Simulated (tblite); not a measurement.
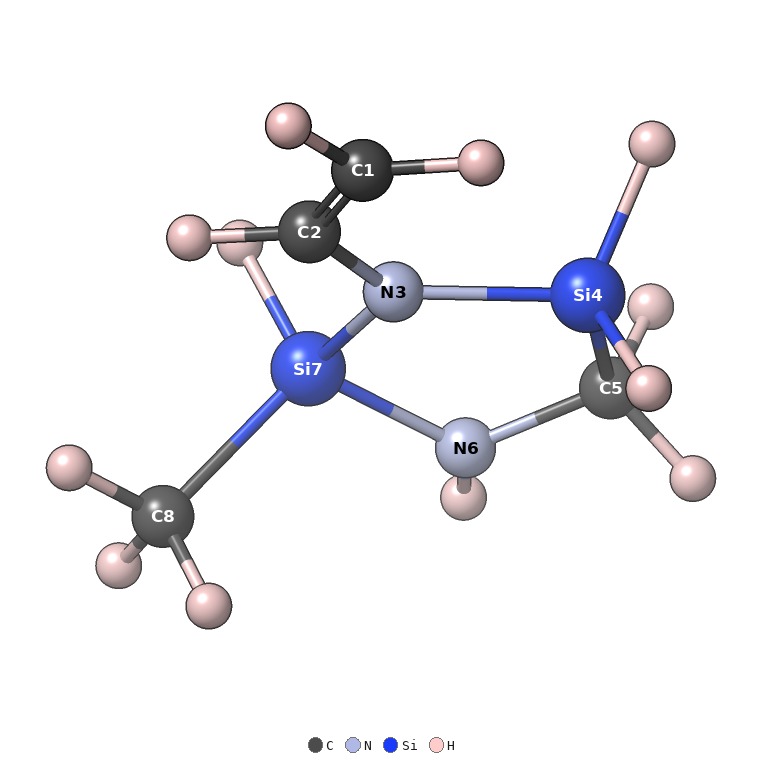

Depth is shown by fading: the farther an atom, the more it takes the colour of the background. The geometry was computed by an optimisation with GFN2-xTB. A GFN2-xTB frequency run at this geometry shows a minimum.

> What is the conformation of the ring N3–Si4–C5–N6–Si7?

It is an envelope, with N6 as the flap. The Cremer–Pople amplitude Q is 0.23 Å.

> Give the torsion angles round the ring, beginning with the bond from its second to its third atom.

−14°, 25°, −23°, 11°, 0°.

The GFN2-xTB harmonic vibrations run behind this (20 atoms in its input) took 1.7 s of wall time on one thread of Arm Neoverse N1, with a peak memory of 0.18 GiB. The host was shared with other jobs.
